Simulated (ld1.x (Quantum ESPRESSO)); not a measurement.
# An ultrasoft potential for gallium, from input to tests, part 2 of 2

Do these settings give a usable potential? It is generated, then checked for transferability, scattering, ghosts and hardness.

ld1.x (Quantum ESPRESSO) 7.5; LDA (PW92), scalar-relativistic. Step numbers count through all parts.

## 3. Configuration tests

Ga.test.in reads:

```
 &input
   title='Ga', zed=31., rel=1, dft='PW', iswitch=2,
   config='[Ar] 3d10 4s2 4p1'
 /
 &test
   file_pseudo='Ga.UPF', nconf=10,
   configts(1)='3d10 4s2 4p1',
   configts(2)='3d10 4s2 4p0',
   configts(3)='3d10 4s1 4p0',
   configts(4)='3d10 4s0 4p0',
   configts(5)='3d10 4s1 4p1',
   configts(6)='3d9 4s2 4p1',
   configts(7)='3d9 4s2 4p2',
   configts(8)='3d10 4s0 4p3',
   configts(9)='3d10 4s2 4p1', lsdts(9)=1,
   configts(10)='3d10 4s1 4p0', lsdts(10)=1
 /
```

On the command line:

```
$ ld1.x < Ga.test.in > Ga.test.out
```

Ga.test.out, the pseudopotential blocks, each with the warnings that came before it:

```text
     ---------------------- Testing the pseudopotential ----------------------

     Ga
     scalar relativistic calculation

     atomic number is 31.00   valence charge is 13.00
     dft =PW   lsd =0 sic =0 latt =0  beta=0.20 tr2=1.0E-14
     mesh =1205 r(mesh) = 101.09016 xmin = -7.00 dx = 0.01250

     n l     nl             e AE (Ry)        e PS (Ry)    De AE-PS (Ry)
     3 2     3D   1(10.00)       -1.42640       -1.42640        0.00001
     1 0     4S   1( 2.00)       -0.67400       -0.67400        0.00000
     2 1     4P   1( 1.00)       -0.20088       -0.20088        0.00000

     eps = 7.8E-15  iter =  8

     Etot =   -3882.243583 Ry,   -1941.121791 Ha,  -52820.614817 eV
     Etotps =  -154.680530 Ry,     -77.340265 Ha,   -2104.535823 eV

     Ekin =      58.550256 Ry,      29.275128 Ha,     796.616813 eV
     Encl =    -388.182040 Ry,    -194.091020 Ha,   -5281.485711 eV
     Ehrt =     145.205361 Ry,      72.602681 Ha,    1975.619587 eV
     Ecxc =     -20.104965 Ry,     -10.052482 Ha,    -273.541984 eV
     Epseu=      49.850858 Ry,      24.925429 Ha,     678.255472 eV

     ---------------------- End of pseudopotential test ----------------------

     ---------------------- Testing the pseudopotential ----------------------

     Ga
     scalar relativistic calculation

     atomic number is 31.00   valence charge is 13.00
     dft =PW   lsd =0 sic =0 latt =0  beta=0.20 tr2=1.0E-14
     mesh =1205 r(mesh) = 101.09016 xmin = -7.00 dx = 0.01250

     n l     nl             e AE (Ry)        e PS (Ry)    De AE-PS (Ry)
     3 2     3D   1(10.00)       -2.04010       -2.03442       -0.00567  !
     1 0     4S   1( 2.00)       -1.22402       -1.22409        0.00007
     2 1     4P   1( 0.00)       -0.68347       -0.68362        0.00015

     eps = 2.7E-17  iter = 21

     Etot =   -3881.811222 Ry,   -1940.905611 Ha,  -52814.732244 eV
     Etotps =  -154.248012 Ry,     -77.124006 Ha,   -2098.651114 eV
     dEtot_ae =       0.432361 Ry
     dEtot_ps =       0.432518 Ry,   Delta E=      -0.000157 Ry

     Ekin =      58.238789 Ry,      29.119394 Ha,     792.379088 eV
     Encl =    -380.337270 Ry,    -190.168635 Ha,   -5174.752174 eV
     Ehrt =     137.682580 Ry,      68.841290 Ha,    1873.266928 eV
     Ecxc =     -19.737082 Ry,      -9.868541 Ha,    -268.536674 eV
     Epseu=      49.904971 Ry,      24.952485 Ha,     678.991719 eV

     ---------------------- End of pseudopotential test ----------------------

     ---------------------- Testing the pseudopotential ----------------------

     Ga
     scalar relativistic calculation

     atomic number is 31.00   valence charge is 13.00
     dft =PW   lsd =0 sic =0 latt =0  beta=0.20 tr2=1.0E-14
     mesh =1205 r(mesh) = 101.09016 xmin = -7.00 dx = 0.01250

     n l     nl             e AE (Ry)        e PS (Ry)    De AE-PS (Ry)
     3 2     3D   1(10.00)       -2.92098       -2.91830       -0.00268
     1 0     4S   1( 1.00)       -1.94570       -1.94462       -0.00107
     2 1     4P   1( 0.00)       -1.32541       -1.32484       -0.00057

     eps = 3.0E-16  iter = 13

     Etot =   -3880.231156 Ry,   -1940.115578 Ha,  -52793.234354 eV
     Etotps =  -152.668202 Ry,     -76.334101 Ha,   -2077.156704 eV
     dEtot_ae =       2.012427 Ry
     dEtot_ps =       2.012328 Ry,   Delta E=       0.000099 Ry

     Ekin =      58.171232 Ry,      29.085616 Ha,     791.459933 eV
     Encl =    -368.760243 Ry,    -184.380122 Ha,   -5017.238703 eV
     Ehrt =     127.591200 Ry,      63.795600 Ha,    1735.966711 eV
     Ecxc =     -19.157955 Ry,      -9.578978 Ha,    -260.657262 eV
     Epseu=      49.487565 Ry,      24.743782 Ha,     673.312618 eV

     ---------------------- End of pseudopotential test ----------------------

     Warning: n=3, l=2 expected 0 nodes, found 1
     ---------------------- Testing the pseudopotential ----------------------

     Ga
     scalar relativistic calculation

     atomic number is 31.00   valence charge is 13.00
     dft =PW   lsd =0 sic =0 latt =0  beta=0.20 tr2=1.0E-14
     mesh =1205 r(mesh) = 101.09016 xmin = -7.00 dx = 0.01250

     n l     nl             e AE (Ry)        e PS (Ry)    De AE-PS (Ry)
     3 2     3D   1(10.00)       -3.88444       -3.88448        0.00004
     1 0     4S   1( 0.00)       -2.69761       -2.69342       -0.00420
     2 1     4P   1( 0.00)       -1.99689       -1.99372       -0.00317

     eps = 7.0E-15  iter = 17

     Etot =   -3877.908883 Ry,   -1938.954442 Ha,  -52761.638227 eV
     Etotps =  -150.348004 Ry,     -75.174002 Ha,   -2045.588807 eV
     dEtot_ae =       4.334699 Ry
     dEtot_ps =       4.332526 Ry,   Delta E=       0.002174 Ry

     Ekin =      58.010442 Ry,      29.005221 Ha,     789.272269 eV
     Encl =    -356.055133 Ry,    -178.027567 Ha,   -4844.376875 eV
     Ehrt =     117.381204 Ry,      58.690602 Ha,    1597.052647 eV
     Ecxc =     -18.590555 Ry,      -9.295277 Ha,    -252.937384 eV
     Epseu=      48.906037 Ry,      24.453019 Ha,     665.400536 eV

     ---------------------- End of pseudopotential test ----------------------

     ---------------------- Testing the pseudopotential ----------------------

     Ga
     scalar relativistic calculation

     atomic number is 31.00   valence charge is 13.00
     dft =PW   lsd =0 sic =0 latt =0  beta=0.20 tr2=1.0E-14
     mesh =1205 r(mesh) = 101.09016 xmin = -7.00 dx = 0.01250

     n l     nl             e AE (Ry)        e PS (Ry)    De AE-PS (Ry)
     3 2     3D   1(10.00)       -2.17277       -2.17110       -0.00167
     1 0     4S   1( 1.00)       -1.30447       -1.30416       -0.00032
     2 1     4P   1( 1.00)       -0.74925       -0.74917       -0.00009

     eps = 7.4E-15  iter = 11

     Etot =   -3881.263599 Ry,   -1940.631799 Ha,  -52807.281452 eV
     Etotps =  -153.700498 Ry,     -76.850249 Ha,   -2091.201810 eV
     dEtot_ae =       0.979984 Ry
     dEtot_ps =       0.980032 Ry,   Delta E=      -0.000048 Ry

     Ekin =      58.684587 Ry,      29.342293 Ha,     798.444475 eV
     Encl =    -378.489726 Ry,    -189.244863 Ha,   -5149.615069 eV
     Ehrt =     136.121709 Ry,      68.060854 Ha,    1852.030198 eV
     Ecxc =     -19.603862 Ry,      -9.801931 Ha,    -266.724126 eV
     Epseu=      49.586795 Ry,      24.793397 Ha,     674.662712 eV

     ---------------------- End of pseudopotential test ----------------------

     ---------------------- Testing the pseudopotential ----------------------

     Ga
     scalar relativistic calculation

     atomic number is 31.00   valence charge is 13.00
     dft =PW   lsd =0 sic =0 latt =0  beta=0.20 tr2=1.0E-14
     mesh =1205 r(mesh) = 101.09016 xmin = -7.00 dx = 0.01250

     n l     nl             e AE (Ry)        e PS (Ry)    De AE-PS (Ry)
     3 2     3D   1( 9.00)       -2.73472       -2.77348        0.03876  !
     1 0     4S   1( 2.00)       -1.44002       -1.43851       -0.00151
     2 1     4P   1( 1.00)       -0.83263       -0.83322        0.00059

     eps = 8.6E-15  iter = 17

     Etot =   -3880.187678 Ry,   -1940.093839 Ha,  -52792.642805 eV
     Etotps =  -152.603444 Ry,     -76.301722 Ha,   -2076.275632 eV
     dEtot_ae =       2.055905 Ry
     dEtot_ps =       2.077086 Ry,   Delta E=      -0.021181 Ry

     Ekin =      56.107239 Ry,      28.053620 Ha,     763.377877 eV
     Encl =    -368.156603 Ry,    -184.078302 Ha,   -5009.025765 eV
     Ehrt =     129.868335 Ry,      64.934167 Ha,    1766.948712 eV
     Ecxc =     -18.831727 Ry,      -9.415863 Ha,    -256.218692 eV
     Epseu=      48.409311 Ry,      24.204656 Ha,     658.642236 eV

     ---------------------- End of pseudopotential test ----------------------

     ---------------------- Testing the pseudopotential ----------------------

     Ga
     scalar relativistic calculation

     atomic number is 31.00   valence charge is 13.00
     dft =PW   lsd =0 sic =0 latt =0  beta=0.20 tr2=1.0E-14
     mesh =1205 r(mesh) = 101.09016 xmin = -7.00 dx = 0.01250

     n l     nl             e AE (Ry)        e PS (Ry)    De AE-PS (Ry)
     3 2     3D   1( 9.00)       -2.08087       -2.11763        0.03675  !
     1 0     4S   1( 2.00)       -0.84925       -0.84740       -0.00184
     2 1     4P   1( 2.00)       -0.29633       -0.29661        0.00029

     eps = 4.9E-15  iter = 18

     Etot =   -3880.743164 Ry,   -1940.371582 Ha,  -52800.200575 eV
     Etotps =  -153.159442 Ry,     -76.579721 Ha,   -2083.840361 eV
     dEtot_ae =       1.500419 Ry
     dEtot_ps =       1.521088 Ry,   Delta E=      -0.020669 Ry

     Ekin =      56.489849 Ry,      28.244925 Ha,     768.583553 eV
     Encl =    -376.710547 Ry,    -188.355273 Ha,   -5125.408096 eV
     Ehrt =     137.885586 Ry,      68.942793 Ha,    1876.028964 eV
     Ecxc =     -19.281243 Ry,      -9.640621 Ha,    -262.334674 eV
     Epseu=      48.456913 Ry,      24.228457 Ha,     659.289893 eV

     ---------------------- End of pseudopotential test ----------------------

     ---------------------- Testing the pseudopotential ----------------------

     Ga
     scalar relativistic calculation

     atomic number is 31.00   valence charge is 13.00
     dft =PW   lsd =0 sic =0 latt =0  beta=0.20 tr2=1.0E-14
     mesh =1205 r(mesh) = 101.09016 xmin = -7.00 dx = 0.01250

     n l     nl             e AE (Ry)        e PS (Ry)    De AE-PS (Ry)
     3 2     3D   1(10.00)       -1.68649       -1.68766        0.00117
     1 0     4S   1( 0.00)       -0.82502       -0.82469       -0.00034
     2 1     4P   1( 3.00)       -0.30475       -0.30469       -0.00006

     eps = 3.0E-15  iter = 18

     Etot =   -3881.247913 Ry,   -1940.623956 Ha,  -52807.068037 eV
     Etotps =  -153.684999 Ry,     -76.842500 Ha,   -2090.990940 eV
     dEtot_ae =       0.995670 Ry
     dEtot_ps =       0.995530 Ry,   Delta E=       0.000140 Ry

     Ekin =      59.434263 Ry,      29.717131 Ha,     808.644340 eV
     Encl =    -384.717997 Ry,    -192.358998 Ha,   -5234.355005 eV
     Ehrt =     142.164207 Ry,      71.082104 Ha,    1934.242579 eV
     Ecxc =     -19.886775 Ry,      -9.943387 Ha,    -270.573358 eV
     Epseu=      49.321302 Ry,      24.660651 Ha,     671.050504 eV

     ---------------------- End of pseudopotential test ----------------------

     ---------------------- Testing the pseudopotential ----------------------

     Ga
     scalar relativistic calculation

     atomic number is 31.00   valence charge is 13.00
     dft =PW   lsd =1 sic =0 latt =0  beta=0.20 tr2=1.0E-14
     mesh =1205 r(mesh) = 101.09016 xmin = -7.00 dx = 0.01250

     n l     nl             e AE (Ry)        e PS (Ry)    De AE-PS (Ry)
     3 2     3D   1( 5.00)       -1.42402       -1.42451        0.00048
     1 0     4S   1( 1.00)       -0.69006       -0.69022        0.00016
     2 1     4P   1( 1.00)       -0.21751       -0.21755        0.00004
     3 2     3D   2( 5.00)       -1.41909       -1.41857       -0.00052
     1 0     4S   2( 1.00)       -0.64794       -0.64767       -0.00028
     2 1     4P   2( 0.00)       -0.17458       -0.17447       -0.00012

     eps = 5.1E-15  iter = 30

     Etot =   -3882.254219 Ry,   -1941.127110 Ha,  -52820.759536 eV
     Etotps =  -154.691208 Ry,     -77.345604 Ha,   -2104.681102 eV
     dEtot_ae =      -0.010637 Ry
     dEtot_ps =      -0.010678 Ry,   Delta E=       0.000041 Ry

     Ekin =      58.557987 Ry,      29.278993 Ha,     796.721998 eV
     Encl =    -388.245350 Ry,    -194.122675 Ha,   -5282.347091 eV
     Ehrt =     145.264473 Ry,      72.632237 Ha,    1976.423844 eV
     Ecxc =     -20.120453 Ry,     -10.060227 Ha,    -273.752711 eV
     Epseu=      49.852136 Ry,      24.926068 Ha,     678.272858 eV

     ---------------------- End of pseudopotential test ----------------------

     ---------------------- Testing the pseudopotential ----------------------

     Ga
     scalar relativistic calculation

     atomic number is 31.00   valence charge is 13.00
     dft =PW   lsd =1 sic =0 latt =0  beta=0.20 tr2=1.0E-14
     mesh =1205 r(mesh) = 101.09016 xmin = -7.00 dx = 0.01250

     n l     nl             e AE (Ry)        e PS (Ry)    De AE-PS (Ry)
     3 2     3D   1( 5.00)       -2.92573       -2.92376       -0.00197
     1 0     4S   1( 1.00)       -1.98588       -1.98537       -0.00051
     2 1     4P   1( 0.00)       -1.36218       -1.36207       -0.00011
     3 2     3D   2( 5.00)       -2.90838       -2.90090       -0.00748  !
     1 0     4S   2( 0.00)       -1.88767       -1.88515       -0.00252
     2 1     4P   2( 0.00)       -1.27027       -1.26872       -0.00154

     eps = 2.4E-15  iter = 30

     Etot =   -3880.255226 Ry,   -1940.127613 Ha,  -52793.561837 eV
     Etotps =  -152.692777 Ry,     -76.346388 Ha,   -2077.491065 eV
     dEtot_ae =       1.988357 Ry
     dEtot_ps =       1.987753 Ry,   Delta E=       0.000604 Ry

     Ekin =      58.198430 Ry,      29.099215 Ha,     791.829974 eV
     Encl =    -368.853074 Ry,    -184.426537 Ha,   -5018.501738 eV
     Ehrt =     127.648144 Ry,      63.824072 Ha,    1736.741478 eV
     Ecxc =     -19.190960 Ry,      -9.595480 Ha,    -261.106312 eV
     Epseu=      49.504684 Ry,      24.752342 Ha,     673.545532 eV

     ---------------------- End of pseudopotential test ----------------------
```

Energies count from the reference configuration 3d10 4s2 4p1; the error is all-electron less pseudo. Spin-polarised rows fill open shells by Hund's rule and count from the unpolarised reference. A star marks tests that logged a warning.

| valence configuration | charge | ΔE all-electron (eV) | error AE − PS (meV) |
| --- | --- | --- | --- |
| 3d10 4s2 4p0 | +1 | 5.883 | -2.1 |
| 3d10 4s1 4p0 | +2 | 27.380 | +1.3 |
| 3d10 4s0 4p0 * | +3 | 58.977 | +30 |
| 3d10 4s1 4p1 | +1 | 13.333 | -0.7 |
| 3d9 4s2 4p1 | +1 | 27.972 | -288 |
| 3d9 4s2 4p2 | 0 | 20.414 | -281 |
| 3d10 4s0 4p3 | 0 | 13.547 | +1.9 |
| 3d10 4s2 4p1 (spin-polarised) | 0 | -0.145 | +0.6 |
| 3d10 4s1 4p0 (spin-polarised) | +2 | 27.053 | +8.2 |

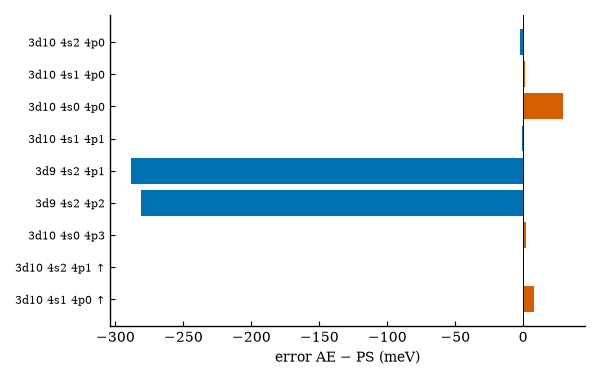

Error of the potential in each test configuration; ↑ marks spin-polarised tests.

## 4. Does it scatter like the atom?

Taken from the files of the generation run. The phase is arctan(r·u′/u) with u = r·R, unwrapped, with energies in Ry. A pole is an energy at which the radial function vanishes at the test radius. The pseudo phase is shifted by a multiple of π to meet the all-electron one at the reference energy. Levels narrower than the energy grid can be missing from the poles. Where the grid stepped over a known ghost or core level, its pole and its step of π were put in at the level's energy. The last column is the largest difference on the grid between −1 and +1 Ry.

```tsv
channel	radius (bohr)	reference (Ry)	poles AE	poles PS	window around the reference with phases within 0.05 rad (Ry)	largest difference near zero (rad)
s	2.39	-0.67	0.94	-0.72, 0.94	above -0.7	3.141
p	2.39	-0.20	2.16	2.15	below 4.6	0.000
d	2.39	-1.43	-1.37, 4.33	-1.37, 4.33	the whole range	0.000
```

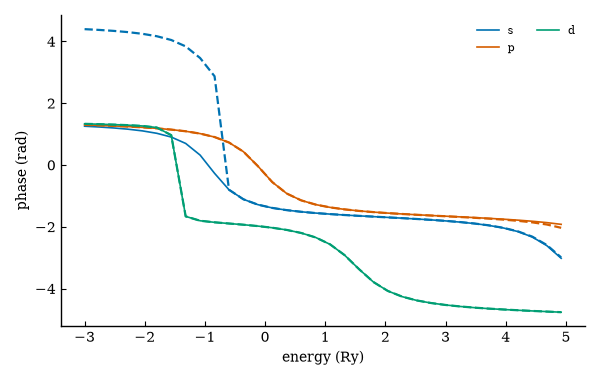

Phases by channel: all-electron solid, pseudo dashed.

## 5. Cutoff and ghost test in a Bessel basis

This step uses the generator's waves and projectors in a separate script. Basis: spherical Bessel functions vanishing at 20 bohr, q² up to the cutoff; potential fixed at the reference.

All-electron valence levels (Ry): 4s -0.6740, 4p -0.2009, 3d -1.4264. The lowest levels of each channel (Ry) by cutoff; the last column sums, over occupied levels, occupation times the distance from the level at 400 Ry. A positive value at high cutoff is not a bound level.

```tsv
cutoff (Ry)	s #1	s #2	p #1	d #1	f #1	Σ f·Δε (mRy)
8	-0.6738	-0.0262	-0.2004	0.0480	0.1046	14745.1
15	-0.6739	-0.0263	-0.2009	-0.0269	0.1046	13995.8
21	-0.6740	-0.0263	-0.2009	-0.5821	0.1046	8443.5
35	-0.6740	-0.1592	-0.2009	-1.2266	0.1046	1998.1
45	-0.6740	-0.5383	-0.2009	-1.3665	0.1046	599.1
60	-0.6902	-0.6740	-0.2009	-1.4207	0.1046	57.5
80	-0.7195	-0.6740	-0.2009	-1.4253	0.1046	10.8
90	-0.7220	-0.6740	-0.2009	-1.4255	0.1046	9.1
110	-0.7226	-0.6740	-0.2009	-1.4262	0.1046	2.6
140	-0.7227	-0.6740	-0.2009	-1.4263	0.1046	1.1
160	-0.7227	-0.6740	-0.2009	-1.4264	0.1046	0.7
200	-0.7227	-0.6740	-0.2009	-1.4264	0.1046	0.2
400	-0.7227	-0.6740	-0.2009	-1.4264	0.1046	0.0
```

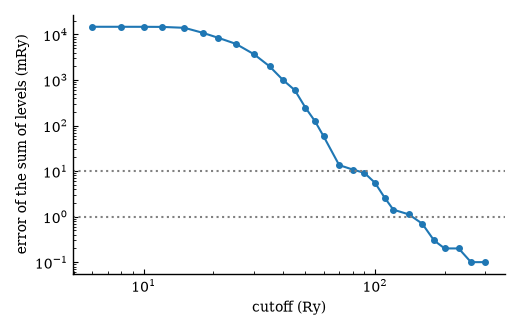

Occupation-weighted error of the valence levels against the cutoff; the dotted lines mark 10 and 1 mRy.

The sum stays within 10 mRy from 90 Ry and within 1 mRy from 160 Ry. The sum leaves out empty levels, which can need more. Ghost test: ghost state, bound below the all-electron valence or empty levels of the same l: s at -9.8 eV.

## 6. Outcome

This closing draws on all 2 parts.

| quantity | value |
| --- | --- |
| cutoffs for 10 and 1 mRy, occupied levels | 90 Ry and 160 Ry |
| bound ghosts | s at -9.83 eV |
| largest test error (AE − PS), unpolarised tests | -288 meV, for 3d9 4s2 4p1 |
| largest phase difference near zero energy, channels read | 3.141 rad |
| lowest eigenvalue of the overlap (Bessel basis) | 0.281 (s) |
| density cutoff estimated by the generator | 579 Ry |

In words: A bound ghost (s) makes it unfit for use: electrons can fall into a state that the atom doesn't have. By total energies transferability is poor: the largest error is 288 meV on 28.0 eV, for 3d9 4s2 4p1. By its cutoff, 90 Ry for the looser tolerance, it is hard. The slowest occupied level is 3d: taken alone it needs 90 Ry to come within 1 mRy, against 8 Ry for 4p. Of the channels read, s scatters worst near zero energy, by up to 3.14 rad. A step near π is an extra or missing state, not a misfit of shape. The pseudo curves have a pole with no partner nearby in the atom's: s at -0.72 Ry.

Cost: the calculation behind this took 2 s (wall time) on one thread of Arm Neoverse V1. The machine was shared with other jobs.
